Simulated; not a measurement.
# Slab bands of Au(111)-(√3×√3)R30°-Tl surface alloy

Wanted: the bands of Au(111)-(√3×√3)R30°-Tl surface alloy, and its levels against the vacuum.

Method: plane-wave DFT, PBE, built-in PAW, in the first sound run; inputs show where later runs differ.

### 1. Starting point

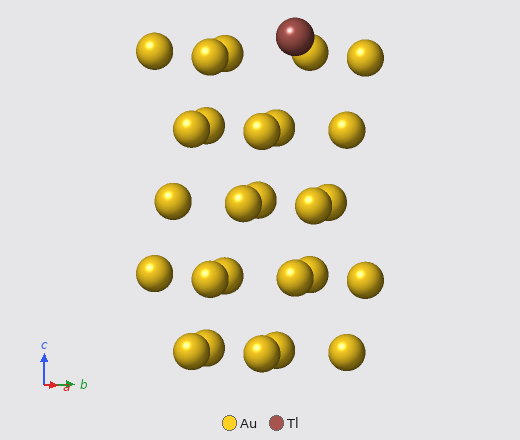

Start, viewed from the side, with the c axis up; gold yellow, thallium brown. Some periodic images of atoms are drawn too.

The cell holds 15 atoms: 14 Au and 1 Tl. Cell: a = 4.997 Å, b = 4.997 Å, c = 28.022 Å, α = 90.0°, β = 90.0°, γ = 60.0°. Vacuum lies along c.

### 2. Relaxation

The structure is relaxed first, because levels and dipoles at a surface follow the positions of the outer atoms.

The input, input.yaml:

```yaml
crystal:
  lattice:
    - [4.9969590753, 0.0, 0.0]
    - [2.4984795376, 4.3274935009, 0.0]
    - [0.0, 0.0, 28.0223563932]
  atoms:
    - { symbol: Au, position: [0.0, 0.33333333, 0.3211721339] }
    - { symbol: Au, position: [0.33333333, 0.66666667, 0.3211721339] }
    - { symbol: Au, position: [0.66666667, 0.0, 0.3211721339] }
    - { symbol: Au, position: [0.0, 0.0, 0.4052331981] }
    - { symbol: Au, position: [0.33333333, 0.33333333, 0.4052331981] }
    - { symbol: Au, position: [0.66666667, 0.66666667, 0.4052331981] }
    - { symbol: Au, position: [0.0, 0.66666667, 0.4892942622] }
    - { symbol: Au, position: [0.33333333, 0.0, 0.4892942622] }
    - { symbol: Au, position: [0.66666667, 0.33333333, 0.4892942622] }
    - { symbol: Au, position: [0.0, 0.33333333, 0.5733553263] }
    - { symbol: Au, position: [0.33333333, 0.66666667, 0.5733553263] }
    - { symbol: Au, position: [0.66666667, 0.0, 0.5733553263] }
    - { symbol: Au, position: [0.0, 0.0, 0.6574163905] }
    - { symbol: Au, position: [0.33333333, 0.33333333, 0.6574163905] }
    - { symbol: Tl, position: [0.66666667, 0.66666667, 0.6788278661] }
kpoints:
  mp_grid: { grid: [12, 12, 1] }
hamiltonian:
  xc: pbe
scf:
  occupations: { method: fermi_dirac, width: 0.1 }
  convergence: { dr2_threshold: 1.0e-08 }
efield:
  axis: 3
  dipole_correction: true
  ramp_position: 0.97
  ramp_width: 0.06
relax:
  f_tol: 0.01
  max_steps: 60
  constraints: [{ sites: [0, 1, 2, 3, 4, 5] }]
output:
  write_potential: true
  write_density: true
  volumetric_format: npy
```

Launch:

```sh
> dft run input.yaml --threads 4 --pin off --max-ram 12288MiB --backend cpu --events-out ev --progress --plain --runs-dir out
```

Numbers of over 12 decimals in the logs are rounded to 6 here.

The log of the run:

```text
Engine: dft, x86_64-unknown-linux-gnu
Pseudopotentials: kind: paw
Pseudopotential: Au, paw, valence charge 19, recommended cutoff 420 eV (normal), Au.paw
Pseudopotential: Tl, paw, valence charge 13, recommended cutoff 420 eV (normal), Tl.paw
Functional definition: PBE
  parameter kappa = 0.804
  parameter beta = 0.066725
  exchange = pbe_x(kappa = kappa, mu = beta*pi^2/3)
  correlation = pbe_c(beta = beta)
Crystal: 15 atoms, lattice volume = 605.964 Å³
Basis set: ecut = 420 eV, 11883 PW (Γ), exchange–correlation on 72×72×384 points (8 copies of the dense FFT grid, shifted against one another)
Bands: 168, of which v1, the nominal top of the filled ones, is band 140 counted from 1 (139 counted from 0)
Symmetry: 6 space group operations
Space group: P31m (ITA 157), of the structure as read, at distance tolerance 8.5e-5 Å
k-points: 19 of 144 (time reversal used)
Non-local potential: Au, projectors of the file, l = 0: 3, l = 1: 2, l = 2: 2, l = 3: 1
Non-local potential: Tl, projectors of the file, l = 0: 2, l = 1: 2, l = 2: 2, l = 3: 1
PAW form: soft (Blöchl's): semilocal exchange-correlation on the pseudo side does not see the compensation charge
PAW one-centre angular grid: Au, 590 points (default); XC on 64 Gauss nodes
PAW one-centre angular grid: Tl, 590 points (default); XC on 64 Gauss nodes
Initial density: superposition of atomic densities (neutral atoms: chi_scale 0, normalization atom), corrected by the library's trained network
Initial wavefunctions: pseudopotential atomic-orbital guess
Functional: x = pbe(κ = 0.804, μ = 0.219515), c = pbe(β = 0.066725)
SCF iter   1: F=—  HF=-195533.130004 eV  |F-HF|=—  |Δ(HF+E_count)|=         —  Δρ=2.76e-3  dr2=1.09e0  ethr=1.77e-3  p=0.064 e·Å  D=1.90e-2 V/Å  ΔV_dip=-0.53 eV  dr2_dipole=2.05e-1  V_vac-E_F(+/−)=4.10/4.64 eV  ⟨swp⟩=6.9  Hψ=12785  notcnv=0  defer=200
efield: sawtooth ramp at fractional position 0.9700 (set: `efield.ramp_position`, or a place that a band, a saddle search or an elastic batch's reference lends), width 0.0600; the density the first Hamiltonian is built on has a dipole p = 0.064 e·Å; the dipole correction subtracts the counter field D = 1.90e-2 V/Å, which shifts the + side's vacuum level by -0.53 eV against the − side's; the planar-averaged density in the ramp window peaks in size at 2.4e-5 e/Å³
preconditioner: auto → LDOS  [metal: Δε(μ)=0.012 eV  Ē_g=9.373 eV  σ=0.100 eV  W_gap=0.03  n_scr=122 (ndim 8)  ℏωp=19.5 eV  f_vac=0.532  D(μ)=5.01/eV (n_scr^D=10)  β→1.0]
SCF iter   2: F=—  HF=-195533.108389 eV  |F-HF|=—  |Δ(HF+E_count)|=   2.16e-2  Δρ=1.50e-3  dr2=3.79e-2  ethr=3.92e-4  p=0.114 e·Å  D=3.42e-2 V/Å  ΔV_dip=-0.96 eV  dr2_dipole=1.24e-5  V_vac-E_F(+/−)=4.21/5.16 eV  ⟨swp⟩=2.1  Hψ=4000  notcnv=0  defer=307
SCF iter   3: F=—  HF=-195533.109031 eV  |F-HF|=—  |Δ(HF+E_count)|=   6.43e-4  Δρ=6.93e-4  dr2=8.01e-3  ethr=1.36e-5  p=0.108 e·Å  D=3.24e-2 V/Å  ΔV_dip=-0.91 eV  dr2_dipole=2.88e-4  V_vac-E_F(+/−)=4.19/5.10 eV  ⟨swp⟩=2.8  Hψ=5659  notcnv=0  defer=307
SCF iter   4: F=—  HF=-195533.107640 eV  |F-HF|=—  |Δ(HF+E_count)|=   1.39e-3  Δρ=1.75e-4  dr2=3.40e-4  ethr=2.87e-6  p=0.113 e·Å  D=3.37e-2 V/Å  ΔV_dip=-0.94 eV  dr2_dipole=8.84e-6  V_vac-E_F(+/−)=4.20/5.14 eV  ⟨swp⟩=2.4  Hψ=4704  notcnv=0  defer=307
SCF iter   5: F=—  HF=-195533.107578 eV  |F-HF|=—  |Δ(HF+E_count)|=   6.26e-5  Δρ=4.18e-5  dr2=1.69e-5  ethr=1.22e-7  p=0.113 e·Å  D=3.38e-2 V/Å  ΔV_dip=-0.95 eV  dr2_dipole=1.95e-6  V_vac-E_F(+/−)=4.20/5.15 eV  ⟨swp⟩=2.7  Hψ=4935  notcnv=0  defer=307
SCF iter   6: F=—  HF=-195533.107711 eV  |F-HF|=—  |Δ(HF+E_count)|=   1.34e-4  Δρ=1.76e-5  dr2=3.86e-6  ethr=6.06e-9  p=0.114 e·Å  D=3.39e-2 V/Å  ΔV_dip=-0.95 eV  dr2_dipole=1.96e-7  V_vac-E_F(+/−)=4.20/5.15 eV  ⟨swp⟩=2.6  Hψ=5689  notcnv=0  defer=301
SCF iter   7: F=—  HF=-195533.107711 eV  |F-HF|=—  |Δ(HF+E_count)|=   1.84e-7  Δρ=5.04e-6  dr2=3.17e-7  ethr=1.38e-9  p=0.114 e·Å  D=3.40e-2 V/Å  ΔV_dip=-0.95 eV  dr2_dipole=2.31e-8  V_vac-E_F(+/−)=4.20/5.15 eV  ⟨swp⟩=2.2  Hψ=4451  notcnv=0  defer=301
SCF iter   8: F=—  HF=-195533.107711 eV  |F-HF|=—  |Δ(HF+E_count)|=   1.12e-7  Δρ=1.91e-6  dr2=3.83e-8  ethr=1.14e-10  p=0.114 e·Å  D=3.40e-2 V/Å  ΔV_dip=-0.95 eV  dr2_dipole=7.47e-10  V_vac-E_F(+/−)=4.20/5.15 eV  ⟨swp⟩=2.7  Hψ=5638  notcnv=0  defer=300
SCF iter   9: F=-195533.107711 eV  HF=-195533.107711 eV  |F-HF|=1.05e-8  |Δ(HF+E_count)|=   5.87e-8  Δρ=5.67e-7  dr2=4.36e-9  ethr=3.58e-12  p=0.114 e·Å  D=3.40e-2 V/Å  ΔV_dip=-0.95 eV  dr2_dipole=3.66e-11  V_vac-E_F(+/−)=4.20/5.15 eV  ⟨swp⟩=10.1  Hψ=21783  notcnv=0
SCF 1 converged in 9 iterations: F = -195533.107711 eV  dr2 = 4.36e-9
  greatest PAW one-centre occupation: 1.000 electrons in one spin orbital (limit 2), on the Au atom at site 8 (counted from 0), in its partial waves of l = 0
relax step   1: F+E_penalty+E_count = -195533.10771142 eV  Δ(F+E_penalty+E_count) = +0.000e0 eV  max|allowed force component| = 5.223e-1 eV/Å  Δτ_max = 0.0000 Å  (9 SCF iters, accepted)
Initial density: handed on by an earlier stage of this run
Initial wavefunctions: those handed on with the density
iter 1 solved again at ethr=1.91e-5 eV; its pass at ethr=3.10e-3 eV (dr2=5.33e-2 eV) is discarded
SCF iter   1: F=—  HF=-195533.247856 eV  |F-HF|=—  |Δ(HF+E_count)|=         —  Δρ=3.11e-3  dr2=5.68e-2  ethr=1.91e-5  p=0.114 e·Å  D=3.40e-2 V/Å  ΔV_dip=-0.95 eV  dr2_dipole=1.95e-3  V_vac-E_F(+/−)=4.22/5.17 eV  ⟨swp⟩=2.1  Hψ=12585  notcnv=0  defer=295
efield: sawtooth ramp at fractional position 0.9700 (set: `efield.ramp_position`, or a place that a band, a saddle search or an elastic batch's reference lends), width 0.0600; the density the first Hamiltonian is built on has a dipole p = 0.114 e·Å; the dipole correction subtracts the counter field D = 3.40e-2 V/Å, which shifts the + side's vacuum level by -0.95 eV against the − side's; the planar-averaged density in the ramp window peaks in size at 1.6e-5 e/Å³
preconditioner: auto → LDOS  [metal: Δε(μ)=0.039 eV  Ē_g=9.425 eV  σ=0.100 eV  W_gap=0.10  n_scr=122 (ndim 8)  ℏωp=19.5 eV  f_vac=0.528  D(μ)=4.93/eV (n_scr^D=10)  β→1.0]
SCF iter   2: F=—  HF=-195533.248618 eV  |F-HF|=—  |Δ(HF+E_count)|=   7.62e-4  Δρ=1.87e-3  dr2=5.71e-2  ethr=1.91e-5  p=0.126 e·Å  D=3.75e-2 V/Å  ΔV_dip=-1.05 eV  dr2_dipole=6.50e-3  V_vac-E_F(+/−)=4.11/5.16 eV  ⟨swp⟩=2.2  Hψ=5062  notcnv=0  defer=295
SCF iter   3: F=—  HF=-195533.236364 eV  |F-HF|=—  |Δ(HF+E_count)|=   1.23e-2  Δρ=3.62e-4  dr2=1.87e-3  ethr=1.91e-5  p=0.122 e·Å  D=3.65e-2 V/Å  ΔV_dip=-1.02 eV  dr2_dipole=5.61e-4  V_vac-E_F(+/−)=4.14/5.16 eV  ⟨swp⟩=2.0  Hψ=4761  notcnv=0  defer=295
[...]
SCF 3 converged in 9 iterations: F = -195533.315273 eV  dr2 = 2.60e-9
relax step   3: F+E_penalty+E_count = -195533.31527295 eV  Δ(F+E_penalty+E_count) = -7.887e-2 eV  max|allowed force component| = 2.147e-1 eV/Å  Δτ_max = 0.1910 Å  (9 SCF iters, accepted)
[...]
relax step   4: F+E_penalty+E_count = -195533.35242007 eV  Δ(F+E_penalty+E_count) = -3.715e-2 eV  max|allowed force component| = 8.662e-2 eV/Å  Δτ_max = 0.1946 Å  (9 SCF iters, accepted)
[...]
relax step   5: F+E_penalty+E_count = -195533.35914063 eV  Δ(F+E_penalty+E_count) = -6.721e-3 eV  max|allowed force component| = 8.580e-3 eV/Å  Δτ_max = 0.1211 Å  (8 SCF iters, accepted)
SCF iter   1: F=—  HF=-195533.359035 eV  |F-HF|=—  |Δ(HF+E_count)|=         —  Δρ=9.19e-5  dr2=3.73e-5  ethr=2.58e-7  p=0.154 e·Å  D=4.59e-2 V/Å  ΔV_dip=-1.29 eV  dr2_dipole=1.13e-7  V_vac-E_F(+/−)=3.90/5.19 eV  ⟨swp⟩=3.2  Hψ=7153  notcnv=0  defer=295
efield: sawtooth ramp at fractional position 0.9700 (set: `efield.ramp_position`, or a place that a band, a saddle search or an elastic batch's reference lends), width 0.0600; the density the first Hamiltonian is built on has a dipole p = 0.154 e·Å; the dipole correction subtracts the counter field D = 4.59e-2 V/Å, which shifts the + side's vacuum level by -1.29 eV against the − side's; the planar-averaged density in the ramp window peaks in size at 1.5e-5 e/Å³
preconditioner: auto → LDOS  [metal: Δε(μ)=0.011 eV  Ē_g=9.231 eV  σ=0.100 eV  W_gap=0.03  n_scr=122 (ndim 8)  ℏωp=19.5 eV  f_vac=0.515  D(μ)=5.15/eV (n_scr^D=10)  β→1.0]
SCF iter   2: F=—  HF=-195533.359041 eV  |F-HF|=—  |Δ(HF+E_count)|=   5.67e-6  Δρ=6.03e-5  dr2=4.47e-5  ethr=1.34e-8  p=0.154 e·Å  D=4.61e-2 V/Å  ΔV_dip=-1.29 eV  dr2_dipole=2.88e-6  V_vac-E_F(+/−)=3.90/5.19 eV  ⟨swp⟩=3.0  Hψ=5928  notcnv=0  defer=295
SCF iter   3: F=—  HF=-195533.359040 eV  |F-HF|=—  |Δ(HF+E_count)|=   1.14e-6  Δρ=1.51e-5  dr2=2.78e-6  ethr=1.34e-8  p=0.154 e·Å  D=4.61e-2 V/Å  ΔV_dip=-1.29 eV  dr2_dipole=4.02e-7  V_vac-E_F(+/−)=3.90/5.19 eV  ⟨swp⟩=2.2  Hψ=4741  notcnv=0  defer=295
SCF iter   4: F=—  HF=-195533.359191 eV  |F-HF|=—  |Δ(HF+E_count)|=   1.51e-4  Δρ=6.72e-6  dr2=6.10e-7  ethr=9.98e-10  p=0.154 e·Å  D=4.61e-2 V/Å  ΔV_dip=-1.29 eV  dr2_dipole=3.86e-9  V_vac-E_F(+/−)=3.90/5.19 eV  ⟨swp⟩=2.9  Hψ=5862  notcnv=0  defer=295
SCF iter   5: F=—  HF=-195533.359191 eV  |F-HF|=—  |Δ(HF+E_count)|=   7.96e-8  Δρ=2.03e-6  dr2=3.93e-8  ethr=2.18e-10  p=0.154 e·Å  D=4.61e-2 V/Å  ΔV_dip=-1.29 eV  dr2_dipole=1.75e-9  V_vac-E_F(+/−)=3.90/5.19 eV  ⟨swp⟩=2.0  Hψ=4615  notcnv=0  defer=295
SCF iter   6: F=-195533.359191 eV  HF=-195533.359191 eV  |F-HF|=5.53e-10  |Δ(HF+E_count)|=   4.86e-9  Δρ=4.76e-7  dr2=3.86e-9  ethr=3.58e-12  p=0.154 e·Å  D=4.61e-2 V/Å  ΔV_dip=-1.29 eV  dr2_dipole=8.33e-10  V_vac-E_F(+/−)=3.90/5.19 eV  ⟨swp⟩=9.9  Hψ=21687  notcnv=0
SCF 6 converged in 6 iterations: F = -195533.359191 eV  dr2 = 3.86e-9
relax step   6: F+E_penalty+E_count = -195533.35919091 eV  Δ(F+E_penalty+E_count) = -5.028e-5 eV  max|allowed force component| = 8.920e-4 eV/Å  Δτ_max = 0.0110 Å  (6 SCF iters, accepted)
NSCF: frozen V_eff on 19 k-points
the band table was solved once a step of the walk had ended and its energy, with any forces and stress, was formed, with the checks that follow a solve (15644 applications of the Hamiltonian). They found nothing against the state; the energy, forces and stress were not computed again (output.eigenvalues in the input reference)
WARN: The output density's exchange-correlation potential varies sharply where the density is thin. Do not read a vacuum level from v_tot or v_xc, or from such a field of the output density. On a cell that repeats whose density bears no net charge and no dipole along the vacuum's axis use v_es (v_loc + v_h of the components); under efield.dipole_correction with no amplitude use v_es + v_field, which holds any externa [...]
SCF converged after 6 iterations
Free energy (F): -195533.359191 eV
Harris-Foulkes:  -195533.359191 eV  (|F-HF|=5.53e-10)
Internal energy: -195533.193869 eV  (E = F + TS)
E sigma→0 (E₀):  -195533.276530 eV
Entropy (-TS):   -0.165322 eV (-11.021 meV/atom)
Fermi energy:    6.003041 eV
Dipole field:    D = 0.046064 V/Å  (p = 0.154259 e·Å, saw-weighted, corrected)
Work function:   Φ+ = 3.8976 eV   Φ− = 5.1884 eV
Levels:          The Fermi level and band energies are counted from a zero that moves with the ramp; work functions are not
--- Per-component energies (eV) ---
  E_band       = -6764.778243
  E_kinetic    = 8795.815498
  E_local      = -518449.566366  (includes V_loc(G=0)·N_el)
  E_nonlocal   = 1357.361020
  E_hartree    = 255427.059002
  E_xc         = -3417.172708
  E_vxc        = -3987.279744  (∫ρ·V_xc dr)
  E_paw        = -146060.109043  (= ΣΔE_a)
  E_vpaw       = -5338.417940  (= ΣTr[D̂ρ^β])
  E_aug_tail   = 0.020268  (compensation charges beyond the density's cutoff)
  E_efield     = 0.003553  (sawtooth field / dipole correction)
  E_vefield    = 3.156927  (∫n·V_field dr)
  E_ewald      = 206813.394908
  E_smearing   = -0.165322  (= −TS)
  E_closure    = 0.000000  (closes the sum)
  Σ components = -195533.359191   (vs F -195533.359191, Δ=0.00e0)
--- Forces (eV/Å), atoms counted from 1 ---
  atom   1  Au     0.00061912    -0.00107234    -0.47887937
  atom   2  Au    -0.00123823    -0.00000000    -0.47887937
  atom   3  Au     0.00061912     0.00107234    -0.47887937
  atom   4  Au    -0.00000000    -0.00000000     0.48176431
  atom   5  Au     0.00000000    -0.00000000     0.48176431
  atom   6  Au     0.00000000    -0.00000000     0.47368476
  atom   7  Au    -0.00000907    -0.00000000     0.00001065
  atom   8  Au     0.00000453    -0.00000785     0.00001065
  atom   9  Au     0.00000453     0.00000785     0.00001065
  atom  10  Au    -0.00044599     0.00077248    -0.00016754
  atom  11  Au     0.00089198     0.00000000    -0.00016754
  atom  12  Au    -0.00044599    -0.00077248    -0.00016754
  atom  13  Au    -0.00000000    -0.00000000    -0.00034696
  atom  14  Au    -0.00000000    -0.00000000    -0.00034696
  atom  15  Tl    -0.00000000    -0.00000000     0.00053348
  max |Σ_I F_I| component: 5.58e-5 eV/Å
--- Band table (eV; the first three rows and the last of 19) ---
  k-point 0: bands = [... 136 lower, 5.4937, 7.4458, 8.3929, 8.7457, 8.7457, 8.8936, 8.9252, 8.9252, ... 24 higher]
  k-point 1: bands = [... 136 lower, 5.6866, 7.3120, 7.9001, 8.2786, 8.3761, 8.4126, 8.6522, 8.8664, ... 24 higher]
  k-point 2: bands = [... 136 lower, 6.0298, 6.7140, 7.0442, 7.5696, 7.9467, 7.9764, 8.2316, 8.3131, ... 24 higher]
  k-point 18: bands = [... 136 lower, 4.0395, 4.0930, 4.2515, 4.2515, 5.2999, 5.7120, 5.7120, 7.0291, ... 24 higher]
--- Relaxed structure (6 steps of the walk, 6 accepted, 0 SCFs on fresh bases) ---
  F+E_penalty+E_count = -195533.35919091 eV   max|allowed force component| = 8.920e-4 eV/Å
  atoms:
    - { symbol: Au, position: [1.6666666935449825e-9, 0.333333, 0.3211721339] }
    - { symbol: Au, position: [0.333333, 0.666667, 0.3211721339] }
    - { symbol: Au, position: [0.666667, 1.666666673807684e-9, 0.3211721339] }
    - { symbol: Au, position: [0.0, 0.0, 0.405233] }
    - { symbol: Au, position: [0.333333, 0.333333, 0.405233] }
    - { symbol: Au, position: [0.666667, 0.666667, 0.405233] }
    - { symbol: Au, position: [-0.000130527, 0.666667, 0.492511] }
    - { symbol: Au, position: [0.333464, -0.000130527, 0.492511] }
    - { symbol: Au, position: [0.666667, 0.333464, 0.492511] }
    - { symbol: Au, position: [-0.00288952, 0.336223, 0.580631] }
    - { symbol: Au, position: [0.336223, 0.666667, 0.580631] }
    - { symbol: Au, position: [0.666667, -0.00288952, 0.580631] }
    - { symbol: Au, position: [1.0988599278746349e-18, -2.1977198557272533e-18, 0.666587] }
    - { symbol: Au, position: [0.333333, 0.333333, 0.666587] }
    - { symbol: Tl, position: [0.666667, 0.666667, 0.704253] }
```

Elapsed: 3.3 min, on 4 threads of Intel Xeon Platinum 8559C (Emerald Rapids), shared host; peak memory 2.9 GiB.

Relaxation path:

```
step  energy less that of the first step (eV)  largest force component (eV/Å)
   1                                   0.0000                          0.5223
   2                                  -0.1287                          0.3499
   3                                  -0.2076                          0.2147
   4                                  -0.2447                          0.0866
   5                                  -0.2514                          0.0086
   6                                  -0.2515                          0.0009
```

Forces are held to the 6 operations that the run works with; a distortion that breaks them can't arise in this run.

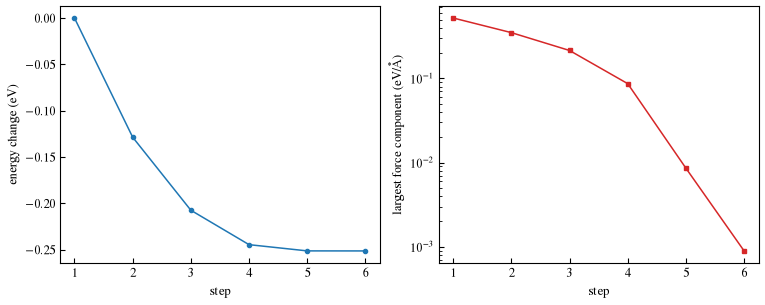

Energy and largest force along the relaxation.

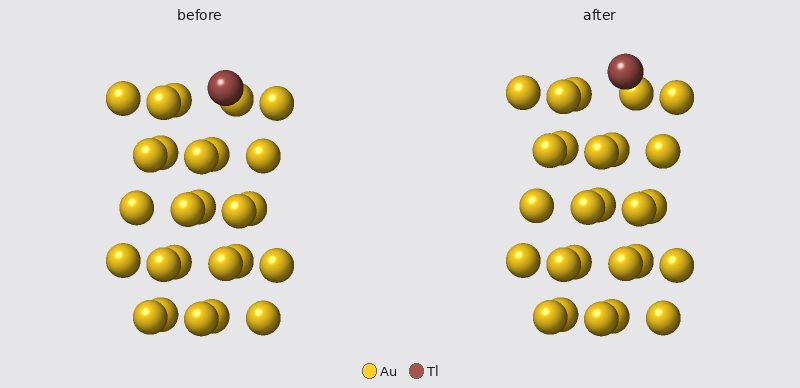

The structure before and after the relaxation, drawn at the same scale.

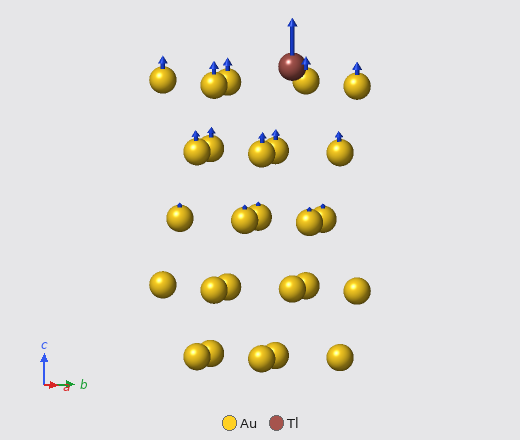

Displacements in the relaxation, exaggerated; the longest in the cell stands for 0.71 Å. Some periodic images of atoms are drawn too.

The atoms that moved most (Å):

```
atom      dx      dy     dz  length
Tl15   0.000   0.000  0.712   0.712
Au14   0.000   0.000  0.257   0.257
Au13   0.000   0.000  0.257   0.257
Au11   0.014   0.000  0.204   0.204
Au12  -0.007  -0.013  0.204   0.204
Au10  -0.007   0.013  0.204   0.204
 Au7  -0.001   0.000  0.090   0.090
 Au8   0.000  -0.001  0.090   0.090
```

Final coordinates:

```cif
data_structure
_symmetry_space_group_name_H-M 'P 1'
_symmetry_Int_Tables_number 1
_cell_length_a 4.9970
_cell_length_b 4.9970
_cell_length_c 28.0224
_cell_angle_alpha 90.000
_cell_angle_beta 90.000
_cell_angle_gamma 60.000
_cell_volume 605.96
loop_
_atom_site_label
_atom_site_type_symbol
_atom_site_fract_x
_atom_site_fract_y
_atom_site_fract_z
_atom_site_occupancy
Au1 Au 0.00000 0.33333 0.32117 1
Au2 Au 0.33333 0.66667 0.32117 1
Au3 Au 0.66667 0.00000 0.32117 1
Au4 Au 0.00000 0.00000 0.40523 1
Au5 Au 0.33333 0.33333 0.40523 1
Au6 Au 0.66667 0.66667 0.40523 1
Au7 Au 0.99987 0.66667 0.49251 1
Au8 Au 0.33346 0.99987 0.49251 1
Au9 Au 0.66667 0.33346 0.49251 1
Au10 Au 0.99711 0.33622 0.58063 1
Au11 Au 0.33622 0.66667 0.58063 1
Au12 Au 0.66667 0.99711 0.58063 1
Au13 Au 0.00000 0.00000 0.66659 1
Au14 Au 0.33333 0.33333 0.66659 1
Tl15 Tl 0.66667 0.66667 0.70425 1
```

This step gave:

```
energy at zero smearing        : -195533.2765 eV
work function, upper face      : 3.898 eV
work function, lower face      : 5.188 eV
dipole along the normal        : 0.1543 e·Å
step between the vacuum levels : -1.291 eV
```

The relaxation took 6 steps and lowered the energy by 0.25 eV; the largest force on the free atoms ends at 8.9e-4 eV/Å.

The work function of the upper face is 3.90 eV.

(Continued in part 2 of 3.)

[Logs are printed without paths, hosts, clocks, repeated set-up lines and the standing remarks that a program may print on its own settings, such as how far it seeks lower states.]

[Hosts, paths, dates, database ids (printed as entryN), source tags and the programs' standing remarks are cut or masked in the printed files.]

[Maps of the electrostatic potential energy from the program leave out the sawtooth potential of an applied field or a dipole correction, so their vacuum need not be flat; planar profiles and work functions include it.]
